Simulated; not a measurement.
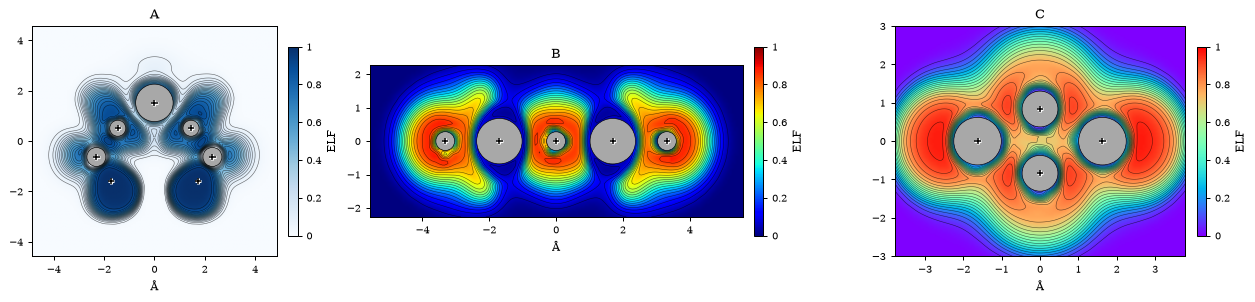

The ELF of 3 systems, each on a plane through atoms (crosses mark nuclei in the plane; grey discs cover the cores).

Method: RKS PBE0-D4/def2-TZVP.

System 1: C₂H₈N₂O₂W, the plane of atoms N2, C3 and H6. Geometry: PBE-D4/def2-SVP; core potentials replace the inner electrons of W; not at a stationary point (largest force 1.1 eV/Å).

| atom | x (Å) | y (Å) | z (Å) |
| --- | --- | --- | --- |
| W | -0.9110 | -0.0648 | -0.6433 |
| N | -0.9273 | -0.0535 | 1.1283 |
| C | -0.4881 | 0.0284 | 2.4794 |
| H | -0.9013 | 0.9329 | 2.9812 |
| H | -0.8318 | -0.8548 | 3.0639 |
| H | 0.6217 | 0.0730 | 2.5653 |
| N | 0.7486 | 0.0413 | -1.2544 |
| C | 2.1703 | 0.0910 | -1.2913 |
| H | 2.5900 | -0.8111 | -1.7923 |
| H | 2.5230 | 0.9775 | -1.8660 |
| H | 2.6216 | 0.1522 | -0.2743 |
| O | -1.8763 | 1.5065 | -1.2213 |
| H | -1.5433 | 2.0276 | -1.9736 |
| O | -1.6238 | -1.7551 | -1.2509 |
| H | -2.1723 | -2.2910 | -0.6505 |

System 2: Al₂O₃, a plane that holds the molecular axis. Geometry: PBE-D4/def2-SVP.

```xyz
5

Al    1.0562    1.3261   -0.0830
Al   -1.0556   -1.3266    0.0820
O     2.0632    2.5935   -0.1616
O    -0.0003    0.0002   -0.0016
O    -2.0635   -2.5931    0.1643
```

System 3: B₂P₂, the molecular plane. Geometry: PBE0-D4/def2-TZVP.

```xyz
4

B    -0.8326    0.0924   -0.0140
B     0.8326   -0.0924    0.0138
P    -0.1697   -1.5816   -0.3476
P     0.1698    1.5816    0.3479
```

Q: Match each panel to its system.

A: Panel A is system 1, C₂H₈N₂O₂W: the plane holds W, N, C and H. C–N (1.42 Å): the ELF peaks at about 0.95 between the atoms, as expected for localised, covalent bonding. Panel B is system 2, Al₂O₃: the plane holds Al and O. Al–O (1.62 Å): the ELF peaks at about 0.80 in the valence shell of O, 0.5 Å from its nucleus, and is about 0.35 at the midpoint. Panel C is system 3, B₂P₂: the plane holds B and P. B–B (1.68 Å): the ELF peaks at about 0.70 between the atoms.

Timing: 3 timed runs behind this (PBE0-D4/def2-TZVP single point; inputs of 4 to 15 atoms) took 0.7 to 6.5 s of wall time each, on 4 threads of Arm Neoverse V1 or Arm Neoverse V2. Launch command of the longest: `dft run in.yaml --threads 4 --pin off --events-out ev --progress --plain --max-ram 4787MiB`. The hosts were shared, so the times are rough. The program was a development build.
